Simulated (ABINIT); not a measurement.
Run report: ZnH, geometry relaxation (part 1 of 3)

- system: ZnH (P3m1, 4 atoms in the cell)
- method: Kohn-Sham DFT of a periodic cell, revPBE, SPMS NC PBE v1.0 (ABINIT 10.8.3)

The structure was built on a prototype by a generator; it need not be a known phase. The run did not end well.

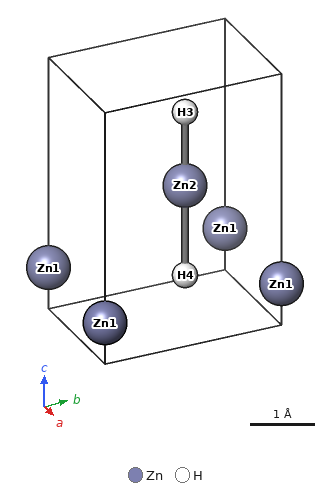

The input geometry (ball-and-stick view of the cell of the calculation, seen slightly off an axis; atoms are numbered from 1 in the order of the input). An atom can appear more than once, as a periodic image.

**The input**
```
# Pseudopotentials
pp_dirpath "./"
pseudos "30_Zn_20_1.9_2.3_pbe_n_v1.0.psp8, 01_H_1_1.0_1.0_pbe_v1.0.psp8"

# Structure
acell 7.2292809879 7.2292809869 7.6883654401
rprim
     1.0000000000     0.0000000000     0.0000000000
    -0.5000000014     0.8660254030     0.0000000000
     0.0000000000     0.0000000000     1.0000000000
ntypat 2
znucl 30 1
natom 4
typat 1 1 2 2
chkprim 0
chksymtnons 0
tolsym 1.0e-6
xred
            0.0            0.0   0.1643967000
            1/3            2/3   0.4606965400
            1/3            2/3   0.7530271900
            1/3            2/3   0.1039704000

# Plane-wave basis
ecut 30.0
ecutsm 0.5

# k points
kptopt 1
ngkpt 6 6 5
nshiftk 1
shiftk 0.0 0.0 0.0

# Exchange and correlation
ixc 14

# Bands and occupations
nband 26
occopt 3
tsmear 0.05 eV

# SCF cycle
nstep 80
tolvrs 1.0e-12

# Output
iomode 3
prteig 0
prtebands 0
prtwf 0
prtden 0

# Relaxation
ionmov 2
optcell 2
ntime 50
tolmxf 2.0e-5
dilatmx 1.08
```

Launch command:
```bash
abinit run.abi > log 2>&1
```

**Output**
```
.Version 10.8.3 of ABINIT
 Symmetries : space group P3 m 1 (#156); Bravais hP (primitive hexag.)
================================================================================
 Values of the parameters that define the memory need of the present run
     intxc =       0    ionmov =       2      iscf =       7    lmnmax =       6
     lnmax =       6     mgfft =      45  mpssoang =       3    mqgrid =    3001
     natom =       4  nloc_mem =       1    nspden =       1   nspinor =       1
    nsppol =       1      nsym =       6    n1xccc =    2501    ntypat =       2
    occopt =       3   xclevel =       2
       mpw =        3456          nfft =       72000          nkpt =          27
================================================================================
================================================================================

--------------------------------------------------------------------------------
------------- Echo of variables that govern the present computation ------------
--------------------------------------------------------------------------------
 -outvars: echo values of preprocessed input variables --------
            acell      7.2292809879E+00  7.2292809869E+00  7.6883654401E+00 Bohr
              amu      6.53900000E+01  1.00794000E+00
          chkprim           0
      chksymtnons           0
          dilatmx      1.08000000E+00
             ecut      3.00000000E+01 Hartree
           ecutsm      5.00000000E-01 Hartree
           ionmov           2
              ixc          14
         kptrlatt        6    0    0      0    6    0      0    0    5
          kptrlen      3.84418272E+01
            natom           4
            nband          26
            ngfft          40      40      45
             nkpt          27
            nstep          80
             nsym           6
            ntime          50
           ntypat           2
           occopt           3
          optcell           2
           prtden           0
        prtebands           0
           prteig           0
            prtwf           0
            rprim      1.0000000000E+00  0.0000000000E+00  0.0000000000E+00
                      -5.0000000140E-01  8.6602540300E-01  0.0000000000E+00
                       0.0000000000E+00  0.0000000000E+00  1.0000000000E+00
          spgroup         156
           tolmxf      2.00000000E-05
           tolsym      1.00000000E-06
           tolvrs      1.00000000E-12
           tsmear      1.83746611E-03 Hartree
            typat      1  1  2  2
           xangst      0.0000000000E+00  0.0000000000E+00  6.6884925250E-01
                      -3.3941405830E-09  2.2086942985E+00  1.8743474559E+00
                      -3.3941405830E-09  2.2086942985E+00  3.0636969790E+00
                      -3.3941405830E-09  2.2086942985E+00  4.2300438100E-01
            xcart      0.0000000000E+00  0.0000000000E+00  1.2639419067E+00
                      -6.4139961348E-09  4.1738273201E+00  3.5420033565E+00
                      -6.4139961348E-09  4.1738273201E+00  5.7895482231E+00
                      -6.4139961348E-09  4.1738273201E+00  7.9936243015E-01
             xred      0.0000000000E+00  0.0000000000E+00  1.6439670000E-01
                       3.3333333333E-01  6.6666666667E-01  4.6069654000E-01
                       3.3333333333E-01  6.6666666667E-01  7.5302719000E-01
                       3.3333333333E-01  6.6666666667E-01  1.0397040000E-01
            znucl       30.00000    1.00000

================================================================================

 chkinp: Checking input parameters for consistency.

================================================================================
== DATASET  1 ==================================================================

--- !DatasetInfo
iteration_state: {dtset: 1, }
dimensions: {natom: 4, nkpt: 27, mband: 26, nsppol: 1, nspinor: 1, nspden: 1, mpw: 3456, }
cutoff_energies: {ecut:  30.0, pawecutdg:  -1.0, }
electrons: {nelect:   4.20000000E+01, charge:   0.00000000E+00, occopt:   3.00000000E+00, tsmear:   1.83746611E-03, }
meta: {optdriver: 0, ionmov: 2, optcell: 2, iscf: 7, paral_kgb: 0, }
...

 Exchange-correlation functional for the present dataset will be:
  GGA: revPBE functional - ixc=14
  Zhang and Yang, PRL 80, 890 (1998)

 Real(R)+Recip(G) space primitive vectors, cartesian coordinates (Bohr,Bohr^-1):
 R(1)=  7.2292810  0.0000000  0.0000000  G(1)=  0.1383263  0.0798628  0.0000000
 R(2)= -3.6146405  6.2607410  0.0000000  G(2)=  0.0000000  0.1597255  0.0000000
 R(3)=  0.0000000  0.0000000  7.6883654  G(3)=  0.0000000  0.0000000  0.1300667
 Unit cell volume ucvol=  3.4798046E+02 bohr^3
 Angles (23,13,12)=  9.00000000E+01  9.00000000E+01  1.20000000E+02 degrees

 getcut: wavevector=  0.0000  0.0000  0.0000  ngfft=  40  40  45
         ecut(hartree)=     34.992   => boxcut(ratio)=   2.07786

--- Pseudopotential description ------------------------------------------------
- pspini: atom type   1  psp file is ./30_Zn_20_1.9_2.3_pbe_n_v1.0.psp8
  30.00000  20.00000    220722                znucl, zion, pspdat
    8   11    2    4       600   0.00000      pspcod,pspxc,lmax,lloc,mmax,r2well
    5.99000000000000    2.50000000000000    0.00000000000000   rchrg,fchrg,qchrg
     nproj     2     2     2
     extension_switch     1

- pspini: atom type   2  psp file is ./01_H_1_1.0_1.0_pbe_v1.0.psp8
   1.00000   1.00000    220318                znucl, zion, pspdat
    8   11    1    4       300   0.00000      pspcod,pspxc,lmax,lloc,mmax,r2well
    2.99000000000000    0.00000000000000    0.00000000000000   rchrg,fchrg,qchrg
     nproj     2     1
     extension_switch     1

   3.75173228E+03                                ecore*ucvol(ha*bohr**3)
--------------------------------------------------------------------------------

================================================================================

=== [ionmov= 2] Broyden-Fletcher-Goldfarb-Shanno method (forces)
================================================================================

--- Iteration: ( 1/50) Internal Cycle: (1/1)
--------------------------------------------------------------------------------

---SELF-CONSISTENT-FIELD CONVERGENCE--------------------------------------------

--- !BeginCycle
iteration_state: {dtset: 1, itime: 1, icycle: 1, }
solver: {iscf: 7, nstep: 80, nline: 4, wfoptalg: 0, }
tolerances: {tolvrs: 1.00E-12, }
...

     iter   Etot(hartree)      deltaE(h)  residm     vres2
 ETOT  1  -394.31499176300    -3.943E+02 3.651E-01 8.738E+02
 ETOT  2  -395.44069653408    -1.126E+00 2.140E-02 6.634E+02
 ETOT  3  -395.58568113811    -1.450E-01 9.612E-03 5.182E+01
 ETOT  4  -395.59146311423    -5.782E-03 2.386E-03 1.067E+01
 ETOT  5  -395.59338681538    -1.924E-03 4.647E-04 3.812E-01
 ETOT  6  -395.59344436307    -5.755E-05 4.377E-04 5.661E-02
 ETOT  7  -395.59345663375    -1.227E-05 5.965E-05 3.648E-03
 ETOT  8  -395.59345717066    -5.369E-07 1.014E-04 1.219E-04
 ETOT  9  -395.59345718329    -1.263E-08 7.131E-05 9.410E-06
 ETOT 10  -395.59345718384    -5.460E-10 4.220E-05 1.383E-06
 ETOT 11  -395.59345718396    -1.216E-10 7.821E-05 3.449E-08
 ETOT 12  -395.59345718397    -7.333E-12 4.353E-05 2.133E-09
 ETOT 13  -395.59345718397    -3.524E-12 7.387E-05 2.113E-10
 ETOT 14  -395.59345718397     6.992E-12 3.821E-05 2.739E-11
 ETOT 15  -395.59345718396     2.274E-12 6.041E-05 4.374E-12
 ETOT 16  -395.59345718397    -5.571E-12 2.943E-05 7.892E-14

 At SCF step   16       vres2   =  7.89E-14 < tolvrs=  1.00E-12 =>converged.

 Cartesian components of stress tensor (hartree/bohr^3)
  sigma(1 1)= -1.63239696E-04  sigma(3 2)=  0.00000000E+00
  sigma(2 2)= -1.63239632E-04  sigma(3 1)=  0.00000000E+00
  sigma(3 3)= -2.04555168E-03  sigma(2 1)=  4.73611333E-11

--- !ResultsGS
iteration_state: {dtset: 1, itime: 1, icycle: 1, }
comment   : Summary of ground state results
lattice_vectors:
- [  7.2292810,   0.0000000,   0.0000000, ]
- [ -3.6146405,   6.2607410,   0.0000000, ]
- [  0.0000000,   0.0000000,   7.6883654, ]
lattice_lengths: [   7.22928,    7.22928,    7.68837, ]
lattice_angles: [ 90.000,  90.000, 120.000, ] # degrees, (23, 13, 12)
lattice_volume:   3.4798046E+02
convergence: {deltae: -5.571E-12, res2:  7.892E-14, residm:  2.943E-05, diffor: null, }
etotal    :  -3.95593457E+02
entropy   :   0.00000000E+00
fermie    :   7.42197561E-02
cartesian_stress_tensor: # hartree/bohr^3
- [ -1.63239696E-04,   4.73611333E-11,   0.00000000E+00, ]
- [  4.73611333E-11,  -1.63239632E-04,   0.00000000E+00, ]
- [  0.00000000E+00,   0.00000000E+00,  -2.04555168E-03, ]
pressure_GPa:   2.3263E+01
xred      :
- [  0.0000E+00,   0.0000E+00,   1.6440E-01, Zn]
- [  3.3333E-01,   6.6667E-01,   4.6070E-01, Zn]
- [  3.3333E-01,   6.6667E-01,   7.5303E-01,  H]
- [  3.3333E-01,   6.6667E-01,   1.0397E-01,  H]
cartesian_forces: # hartree/bohr
- [ -0.00000000E+00,  -0.00000000E+00,  -6.35412308E-03, ]
- [ -0.00000000E+00,  -0.00000000E+00,  -1.53374491E-01, ]
- [ -0.00000000E+00,  -0.00000000E+00,   1.90744174E-01, ]
- [ -0.00000000E+00,  -0.00000000E+00,  -3.10155600E-02, ]
force_length_stats: {min:   6.35412308E-03, max:   1.90744174E-01, mean:   9.53720869E-02, }
...

 Integrated electronic density in atomic spheres:
 ------------------------------------------------
 Atom  Sphere_radius  Integrated_density
    1        2.00000         18.10899391
    2        2.00000         18.42117343
    3        2.00000          5.92715363
    4        2.00000          2.65016162

---OUTPUT-----------------------------------------------------------------------

 Cartesian coordinates (xcart) [bohr]
  0.00000000000000E+00  0.00000000000000E+00  1.26394190674649E+00
 -6.41399613475537E-09  4.17382732005354E+00  3.54200335650965E+00
 -6.41399613475537E-09  4.17382732005354E+00  5.78954822305162E+00
 -6.41399613475537E-09  4.17382732005354E+00  7.99362430153373E-01
 Reduced coordinates (xred)
  0.00000000000000E+00  0.00000000000000E+00  1.64396700000000E-01
  3.33333333333333E-01  6.66666666666667E-01  4.60696540000000E-01
  3.33333333333333E-01  6.66666666666667E-01  7.53027190000000E-01
  3.33333333333333E-01  6.66666666666667E-01  1.03970400000000E-01
 Cartesian forces (fcart) [Ha/bohr]; max,rms= 1.90744E-01 7.12445E-02 (free atoms)
 -0.00000000000000E+00 -0.00000000000000E+00 -6.35412307841793E-03
 -0.00000000000000E+00 -0.00000000000000E+00 -1.53374490775788E-01
 -0.00000000000000E+00 -0.00000000000000E+00  1.90744173826099E-01
 -0.00000000000000E+00 -0.00000000000000E+00 -3.10155599718925E-02
 Gradient of E wrt nuclear positions in reduced coordinates (gred)
  0.00000000000000E+00 -0.00000000000000E+00  4.88528202782502E-02
  0.00000000000000E+00 -0.00000000000000E+00  1.17919913427351E+00
 -0.00000000000000E+00 -0.00000000000000E+00 -1.46651091394500E+00
  0.00000000000000E+00 -0.00000000000000E+00  2.38458959393247E-01
 Scale of Primitive Cell (acell) [bohr]
  7.22928098790000E+00  7.22928098690000E+00  7.68836544010000E+00
 Real space primitive translations (rprimd) [bohr]
  7.22928098790000E+00  0.00000000000000E+00  0.00000000000000E+00
 -3.61464050357099E+00  6.26074098008031E+00  0.00000000000000E+00
  0.00000000000000E+00  0.00000000000000E+00  7.68836544010000E+00
 Unitary Cell Volume (ucvol) [Bohr^3]=  3.47980461368159E+02
 Angles (23,13,12)= [degrees]
  9.00000000000000E+01  9.00000000000000E+01  1.20000000091940E+02
 Lengths [Bohr]
  7.22928098790000E+00  7.22928098704933E+00  7.68836544010000E+00
 Stress tensor in cartesian coordinates (strten) [Ha/bohr^3]
 -1.63239695952874E-04  4.73611332683638E-11  0.00000000000000E+00
  4.73611332683638E-11 -1.63239631594134E-04  0.00000000000000E+00
  0.00000000000000E+00  0.00000000000000E+00 -2.04555167928581E-03
 Total energy (etotal) [Ha]= -3.95593457183969E+02

--- Iteration: ( 2/50) Internal Cycle: (1/1)
--------------------------------------------------------------------------------

---SELF-CONSISTENT-FIELD CONVERGENCE--------------------------------------------

--- !BeginCycle
iteration_state: {dtset: 1, itime: 2, icycle: 1, }
solver: {iscf: 7, nstep: 80, nline: 4, wfoptalg: 0, }
tolerances: {tolvrs: 1.00E-12, }
...
```

Timing: the revPBE cell relaxation behind this (4 atoms in its input) lasted 9.8 min of wall time on one thread of Arm Neoverse V1. The host was shared with other jobs, which can slow a run.
